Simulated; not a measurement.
**CuCl3: a trial structure relaxed**

Aim: relax CuCl3 from this start, AlF3 type (R-3c, No. 167), and see where it ends.

Computed with an electronic-structure code (DFT PBE, scalar-relativistic, plane waves, PAW, unless a step's input says otherwise).

## Step 1: The structure to begin with

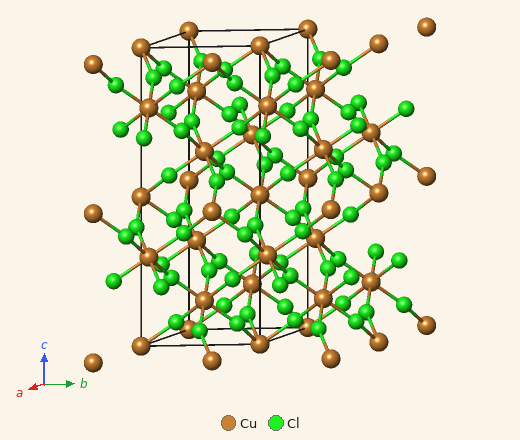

Start, viewed slightly off an axis; copper orange, chlorine green. 2×2×1 cells are drawn. Atoms on the faces are drawn again on the opposite ones. The cell drawn here is the conventional one.

As a file:

```cif
data_structure
_symmetry_space_group_name_H-M 'P 1'
_symmetry_Int_Tables_number 1
_cell_length_a 7.2258
_cell_length_b 7.2258
_cell_length_c 7.2258
_cell_angle_alpha 58.677
_cell_angle_beta 58.677
_cell_angle_gamma 58.677
_cell_volume 258.71
loop_
_atom_site_label
_atom_site_type_symbol
_atom_site_fract_x
_atom_site_fract_y
_atom_site_fract_z
_atom_site_occupancy
Cu1 Cu 0.50000 0.50000 0.50000 1
Cu2 Cu 0.00000 0.00000 0.00000 1
Cl1 Cl 0.17750 0.32250 0.75000 1
Cl2 Cl 0.75000 0.17750 0.32250 1
Cl3 Cl 0.32250 0.75000 0.17750 1
Cl4 Cl 0.82250 0.67750 0.25000 1
Cl5 Cl 0.25000 0.82250 0.67750 1
Cl6 Cl 0.67750 0.25000 0.82250 1
```

## Step 2: Quick check of gap, pressure and forces

input.yaml reads:

```yaml
crystal:
  lattice:
    - [3.5404292628, 2.0440677878, 5.9581311599]
    - [-3.5404292628, 2.0440677878, 5.9581311599]
    - [0.0, -4.0881355757, 5.9581311599]
  atoms:
    - { symbol: Cu, position: [0.5, 0.5, 0.5], spin: 1.0 }
    - { symbol: Cu, position: [0.0, 0.0, 0.0], spin: 1.0 }
    - { symbol: Cl, position: [0.1775, 0.3225, 0.75] }
    - { symbol: Cl, position: [0.75, 0.1775, 0.3225] }
    - { symbol: Cl, position: [0.3225, 0.75, 0.1775] }
    - { symbol: Cl, position: [0.8225, 0.6775, 0.25] }
    - { symbol: Cl, position: [0.25, 0.8225, 0.6775] }
    - { symbol: Cl, position: [0.6775, 0.25, 0.8225] }
basis:
  ecutwfc: 420
kpoints:
  mp_grid: { grid: [3, 3, 3] }
hamiltonian:
  xc: pbe
scf:
  occupations: { method: gaussian, width: 0.1 }
  lower_state_search: "off"
output:
  forces: true
  stress: true
  eigenvalues: true
  populations: true
magnetization:
  spin_polarized: true
```

The run is started by

```sh
$ dft run input.yaml --threads 1 --pin off --max-ram 2560MiB --backend cpu --events-out ev --progress --plain --runs-dir out
```

The log of the run (excerpt; [...] marks lines left out):

```text
Warning: RAYON_NUM_THREADS=1 ignored (pool sized by the plan → 1); use --threads N
[...]
Pseudopotentials: kind: paw
Pseudopotential: Cu, paw, valence charge 19, recommended cutoff 420 eV (normal), Cu.paw
Pseudopotential: Cl, paw, valence charge 7, recommended cutoff 420 eV (normal), Cl.paw
Functional definition: PBE
[...]
Crystal: 8 atoms, lattice volume = 258.710 Å³
Basis set: ecut = 420 eV, 5023 PW (Γ), exchange–correlation on 100×100×100 points (8 copies of the dense FFT grid, shifted against one another)
Bands: 50, of which v1, the nominal top of the filled ones, is band 40 counted from 1 (39 counted from 0)
Symmetry: 12 space group operations
Space group: R-3c (ITA 167), of the structure as read, at distance tolerance 6.4e-5 Å
Magnetic group: BNS 167.103 (UNI 1333), of the structure as read, at distance tolerance 6.4e-5 Å
k-points: 6 of 27
[...]
WARN: the starting moments were not kept: the SCF closed with an absolute magnetisation of 2.0e-5 μB, where they sum to 2 μB in size (2 sites). That is at most 0.1 of that sum. Measured as dr2_m measures the in/out step, that magnetisation stands 2.9e-11 eV from none, at or under the [...]
  atom   3  Cl     0.27699971     0.00000000    -0.00000000
  atom   4  Cl    -0.13849986     0.23988879     0.00000000
  atom   5  Cl    -0.13849986    -0.23988879    -0.00000000
  atom   6  Cl    -0.27699971     0.00000000     0.00000000
  atom   7  Cl     0.13849986    -0.23988879    -0.00000000
  atom   8  Cl     0.13849986     0.23988879     0.00000000
[...]
--- Stress (GPa, compression-positive) ---
       -5.927636       0.000000       0.000000
        0.000000      -5.927636       0.000000
        0.000000       0.000000      -6.105633
  P = ⅓ Tr σ = -5.9870 GPa (-59.870 kbar)
--- Band table (eV; the first three rows and the last of 12) ---
[...]
--- Löwdin populations: 8 sites ---
  site symbol       q [e]    m [muB]
     0     Cu     18.0199    -0.0000
     1     Cu     18.0199    -0.0000
     2     Cl      7.2771    -0.0000
     3     Cl      7.2771    -0.0000
     4     Cl      7.2771    -0.0000
     5     Cl      7.2771    -0.0000
     6     Cl      7.2771    -0.0000
     7     Cl      7.2771    -0.0000
  spilling = 0.003720 (of n_electrons = 80.000000)
```

Run time: 31 s. Hardware: 1 thread of Intel Xeon Platinum 8259CL at 2.50GHz (Skylake/Cascade Lake), shared host; peak memory 0.64 GiB.

By site:

```
atom  Löwdin electrons
 Cu1             18.02
 Cu2             18.02
 Cl3              7.28
 Cl4              7.28
 Cl5              7.28
 Cl6              7.28
 Cl7              7.28
 Cl8              7.28
```

The Löwdin counts miss 0.30 of the 80 electrons, which the atomic orbitals do not span, so they are no charges.

From the probe: pressure -6.0 GPa, largest force 0.28 eV/Å, gap on this mesh none (metal). With stress or forces this large, a rough relaxation on a coarse mesh goes ahead of the careful one.

(Continued in part 2 of 3.)
